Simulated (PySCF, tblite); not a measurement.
**C₄H₉FSe: a rotation path, then NMR shifts on frames**

How do NMR shifts of C₄H₉FSe (`C[Se]CCCF`) change as the atoms move?

Programs: tblite 0.8.0 and PySCF 2.14.0, with density-fitted response routines of our own. Each step states its level of theory. These are calculated values for one molecule in the gas phase, unless marked as measured. Atoms count from 0, in the outputs and in this text.

### 1 The starting structure

15 atoms, charge 0, multiplicity 1; geometry from: GFN2-xTB.

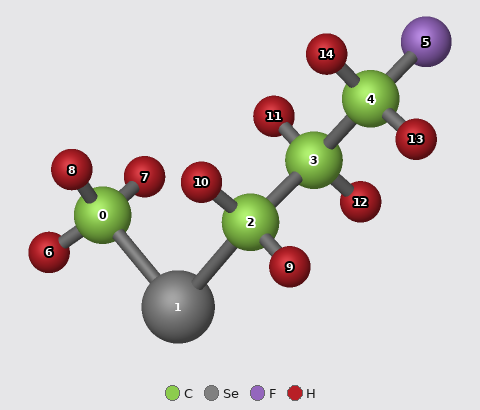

The starting geometry (carbon green, selenium grey, fluorine purple, hydrogen red), atoms numbered.

### 2 A band between two rotamers with GFN2-xTB

What the job is given:

```
{"job": {"kind": "neb", "xc": "GFN2-xTB", "basis": "xTB", "atoms": [1, 2, 3, 4], "turn": 120}, "charge": 0, "multiplicity": 1}
C      2.571945     0.228105     0.113465
Se     1.712814    -1.337011    -0.681058
C     -0.065782    -0.552030    -1.003568
C     -0.800795    -0.206898     0.278405
C     -2.186222     0.348250    -0.025720
F     -2.825646     0.681427     1.142608
H      3.634009     0.010746     0.178814
H      2.173139     0.405689     1.108839
H      2.406843     1.088397    -0.530159
H     -0.609979    -1.305190    -1.575708
H      0.080349     0.330018    -1.630685
H     -0.244414     0.542135     0.845572
H     -0.903508    -1.096851     0.903118
H     -2.815514    -0.391872    -0.530925
H     -2.131654     1.263076    -0.626220
```

With the program's defaults for keys left out, this is: GFN2-xTB climbing-image nudged elastic band, gas phase.

Command:

```sh
> OMP_NUM_THREADS=1 python probes_run.py task.json out
```

This one command runs all jobs of the session in turn.

What it wrote:

```text
image   E - E0 / eV
  0      -0.0000
  1       0.0110
  2       0.0414
  3       0.0731
  4       0.0828
  5       0.0572
  6       0.0105
  7      -0.0250
  8      -0.0323
```

The final band, with the dihedral Se1–C2–C3–C4:

```
image  dihedral (°)  energy (eV)  energy (kcal/mol)
    0          -178        0.000                0.0
    1          -163        0.011                0.3
    2          -148        0.041                1.0
    3          -133        0.073                1.7
    4          -117        0.083                1.9
    5          -101        0.057                1.3
    6           -86        0.010                0.2
    7           -72       -0.025               -0.6
    8           -60       -0.032               -0.7
```

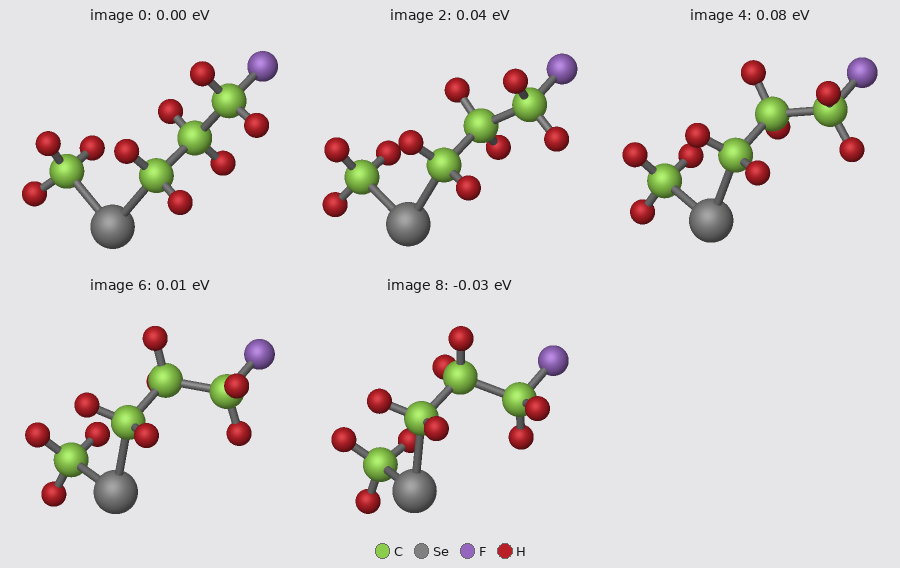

Images along the band.

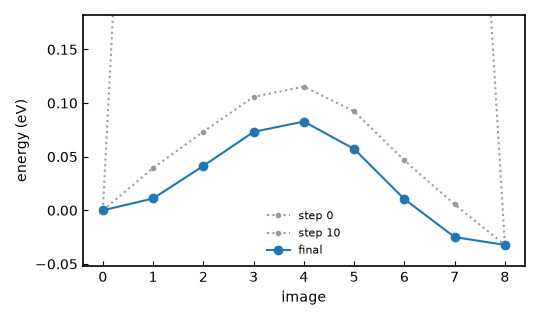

Energy along the band, early and final.

### 3 Nuclear shieldings: image 0, PBE0/pcSseg-1

What the job is given:

```
{"job": {"kind": "nmr", "xc": "PBE0", "basis": "pcSseg-1", "pop": false}, "charge": 0, "multiplicity": 1}
C      2.571900     0.228100     0.113500
Se     1.712800    -1.337000    -0.681100
C     -0.065800    -0.552000    -1.003600
C     -0.800800    -0.206900     0.278400
C     -2.186200     0.348200    -0.025700
F     -2.825600     0.681400     1.142600
H      3.634000     0.010700     0.178800
H      2.173100     0.405700     1.108800
H      2.406800     1.088400    -0.530200
H     -0.610000    -1.305200    -1.575700
H      0.080300     0.330000    -1.630700
H     -0.244400     0.542100     0.845600
H     -0.903500    -1.096900     0.903100
H     -2.815500    -0.391900    -0.530900
H     -2.131700     1.263100    -0.626200
```

Method: GIAO PBE0/pcSseg-1 NMR shielding, non-relativistic, gas phase.

What it wrote:

```text
coarse grid: 55600 points
cycle   1  E = -2658.3202758949  dE = -6.157e-01  |g| = 8.047e-01  |ddm| = 3.398e+00
cycle   2  E = -2658.3041375566  dE =  1.614e-02  |g| = 7.272e-01  |ddm| = 8.186e-01
cycle   3  E = -2658.3676314262  dE = -6.349e-02  |g| = 1.794e-01  |ddm| = 5.645e-01
cycle   4  E = -2658.3725112745  dE = -4.880e-03  |g| = 3.199e-02  |ddm| = 1.290e-01
cycle   5  E = -2658.3726384779  dE = -1.272e-04  |g| = 8.539e-03  |ddm| = 2.554e-02
cycle   6  E = -2658.3726560906  dE = -1.761e-05  |g| = 1.927e-03  |ddm| = 1.088e-02
cycle   7  E = -2658.3726570168  dE = -9.262e-07  |g| = 6.972e-04  |ddm| = 2.433e-03
final grid: 117864 points
cycle   8  E = -2658.3727187612  dE =  1.991e-08  |g| = 9.143e-04  |ddm| = 1.990e-03
cycle   9  E = -2658.3727185811  dE =  1.802e-07  |g| = 1.240e-03  |ddm| = 1.733e-03
cycle  10  E = -2658.3727189673  dE = -3.863e-07  |g| = 9.384e-05  |ddm| = 1.047e-03
cycle  11  E = -2658.3727189695  dE = -2.201e-09  |g| = 7.283e-06  |ddm| = 9.407e-05
cycle  12  E = -2658.3727189695  dE = -1.182e-11  |g| = 4.381e-06  |ddm| = 1.075e-05
converged SCF energy = -2658.3727189695

GIAO shielding tensors (ppm)
atom      isotropic    diamagn.    paramagn.     s11        s22        s33       span
  0 C      172.974     247.958     -74.985    154.712    174.259    189.951     35.239
  1 Se    1632.933    2997.132   -1364.199   1365.432   1446.116   2087.250    721.819
  2 C      156.522     248.591     -92.069    145.122    153.241    171.203     26.081
  3 C      150.688     248.071     -97.383    120.949    157.372    173.743     52.794
  4 C      100.307     241.800    -141.494     60.301     82.790    157.830     97.529
  5 F      414.178     469.864     -55.687    384.865    397.115    460.553     75.689
  6 H       29.933      27.987       1.946     24.166     26.514     39.118     14.952
  7 H       29.206      30.249      -1.044     22.893     27.698     37.027     14.134
  8 H       29.966      29.846       0.119     24.511     27.155     38.231     13.720
  9 H       29.877      30.597      -0.720     23.403     29.079     37.150     13.746
 10 H       29.492      31.397      -1.905     22.857     29.732     35.886     13.030
 11 H       29.529      32.220      -2.691     24.117     31.709     32.762      8.645
 12 H       29.640      30.666      -1.025     24.896     30.191     33.834      8.938
 13 H       27.044      28.172      -1.128     22.392     29.127     29.613      7.220
 14 H       27.170      28.736      -1.567     22.516     29.391     29.602      7.087
```

Run time: 17 s. Hardware: 1 thread of INTEL XEON PLATINUM 8581C at 2.30GHz, shared host; peak memory 0.75 GiB.

Shifts follow as δ = σ(reference) − σ, with reference shieldings (ppm) from runs at the same level and on the same kind of geometry: 1H TMS 31.72, 13C TMS 186.9, 19F CFCl3 170.9, 77Se Me2Se 1758. The references are single molecules in the gas phase, so shifts against H2O, NH3, PH3, H3PO4 or CFCl3 are not on the usual liquid scales and can be off by tens of ppm. Each atom is listed at this fixed geometry, with no averaging over motion; a spectrum would average atoms that exchange fast.

```
atoms                               environment  σ (ppm)  δ (ppm)
   C4                       sp3 CH2 bonded to F    100.3     86.6
   C3                                   sp3 CH2    150.7     36.2
   C2                      sp3 CH2 bonded to Se    156.5     30.4
   C0                methyl carbon bonded to Se    173.0     14.0
  H13        hydrogen on an sp3 CH2 bonded to F    27.04     4.67
  H14        hydrogen on an sp3 CH2 bonded to F    27.17     4.55
   H7  hydrogen on a methyl carbon bonded to Se    29.21     2.51
  H10       hydrogen on an sp3 CH2 bonded to Se    29.49     2.23
  H11                    hydrogen on an sp3 CH2    29.53     2.19
  H12                    hydrogen on an sp3 CH2    29.64     2.08
   H9       hydrogen on an sp3 CH2 bonded to Se    29.88     1.84
   H6  hydrogen on a methyl carbon bonded to Se    29.93     1.78
   H8  hydrogen on a methyl carbon bonded to Se    29.97     1.75
  Se1                    selenium bonded to 2 C     1633      125
   F5                 fluorine on an sp3 carbon    414.2   -243.2
```

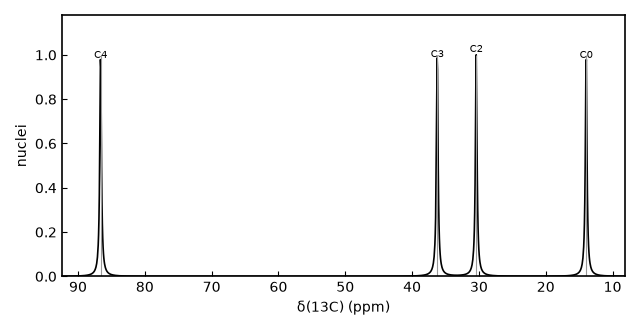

13C lines at the computed shifts, without couplings. Lines are broadened to a width of 0.29 ppm (Lorentzian).

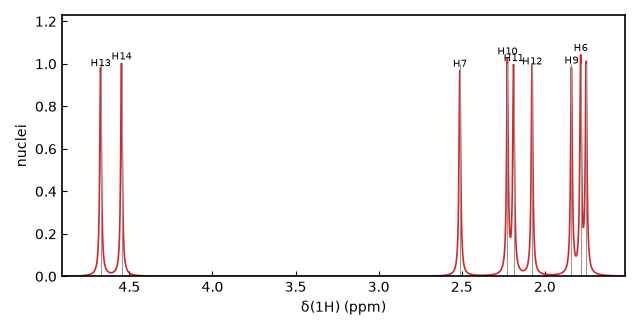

1H lines at the computed shifts, without couplings. Lines are broadened to a width of 0.01 ppm (Lorentzian).

### 4 NMR shieldings: image 2, PBE0/pcSseg-1

What the job is given:

```
{"job": {"kind": "nmr", "xc": "PBE0", "basis": "pcSseg-1", "pop": false}, "charge": 0, "multiplicity": 1}
C      2.637900     0.029100     0.165200
Se     1.603000    -1.336200    -0.769300
C     -0.054300    -0.305000    -1.058900
C     -0.775700     0.090700     0.222500
C     -2.283200     0.145700     0.005400
F     -2.909400     0.518200     1.169600
H      3.646700    -0.355900     0.283300
H      2.195400     0.215400     1.140700
H      2.654000     0.936100    -0.433400
H     -0.672300    -0.970500    -1.663800
H      0.208500     0.565900    -1.661500
H     -0.433700     1.065700     0.573100
H     -0.577200    -0.637800     1.012800
H     -2.679000    -0.838300    -0.266200
H     -2.565100     0.884800    -0.752800
```

Level: GIAO PBE0/pcSseg-1 NMR shielding, non-relativistic, gas phase.

What it wrote:

```text
coarse grid: 55600 points
cycle   1  E = -2658.3184406694  dE = -6.217e-01  |g| = 8.041e-01  |ddm| = 3.384e+00
cycle   2  E = -2658.3018423619  dE =  1.660e-02  |g| = 7.282e-01  |ddm| = 8.010e-01
cycle   3  E = -2658.3655252552  dE = -6.368e-02  |g| = 1.805e-01  |ddm| = 5.543e-01
cycle   4  E = -2658.3705073685  dE = -4.982e-03  |g| = 3.175e-02  |ddm| = 1.294e-01
cycle   5  E = -2658.3706350057  dE = -1.276e-04  |g| = 8.477e-03  |ddm| = 2.498e-02
cycle   6  E = -2658.3706523435  dE = -1.734e-05  |g| = 1.966e-03  |ddm| = 1.064e-02
cycle   7  E = -2658.3706533151  dE = -9.716e-07  |g| = 6.979e-04  |ddm| = 2.456e-03
final grid: 117864 points
cycle   8  E = -2658.3706377004  dE =  2.121e-08  |g| = 8.787e-04  |ddm| = 1.769e-03
cycle   9  E = -2658.3706375378  dE =  1.627e-07  |g| = 1.185e-03  |ddm| = 1.663e-03
cycle  10  E = -2658.3706378904  dE = -3.527e-07  |g| = 9.103e-05  |ddm| = 9.857e-04
cycle  11  E = -2658.3706378926  dE = -2.109e-09  |g| = 7.430e-06  |ddm| = 9.278e-05
cycle  12  E = -2658.3706378926  dE = -9.095e-12  |g| = 4.428e-06  |ddm| = 1.108e-05
converged SCF energy = -2658.3706378926

GIAO shielding tensors (ppm)
atom      isotropic    diamagn.    paramagn.     s11        s22        s33       span
  0 C      173.483     248.035     -74.552    156.424    175.354    188.671     32.248
  1 Se    1568.045    2997.562   -1429.516   1206.260   1456.164   2041.711    835.451
  2 C      159.131     248.130     -88.999    145.081    157.705    174.609     29.528
  3 C      149.291     247.700     -98.408    117.330    154.101    176.444     59.113
  4 C      100.593     241.716    -141.123     57.776     81.338    162.666    104.890
  5 F      411.427     469.749     -58.322    381.973    394.582    457.724     75.752
  6 H       29.966      28.084       1.882     24.255     26.486     39.156     14.901
  7 H       29.218      30.383      -1.165     22.878     27.900     36.877     13.999
  8 H       29.797      29.694       0.103     24.272     27.061     38.057     13.785
  9 H       30.296      30.912      -0.617     23.584     29.929     37.373     13.789
 10 H       29.154      30.963      -1.808     22.576     29.047     35.840     13.265
 11 H       29.304      31.695      -2.390     24.888     29.564     33.461      8.572
 12 H       29.512      31.034      -1.522     24.088     31.717     32.731      8.643
 13 H       27.078      28.467      -1.389     22.647     29.210     29.377      6.730
 14 H       27.095      28.267      -1.173     22.438     29.169     29.677      7.240
```

Run time: 17 s. Hardware: 1 thread of INTEL XEON PLATINUM 8581C at 2.30GHz, shared host; peak memory 0.88 GiB.

In short: δ C4 86.3, C3 37.6, C2 27.8, C0 13.4, H13 4.64, H14 4.62 ppm.

(Part 1 of 2 ends here.)

Hardware used for the timed runs behind this: one thread of Intel Xeon Platinum 8581C. The machines were shared with other jobs.
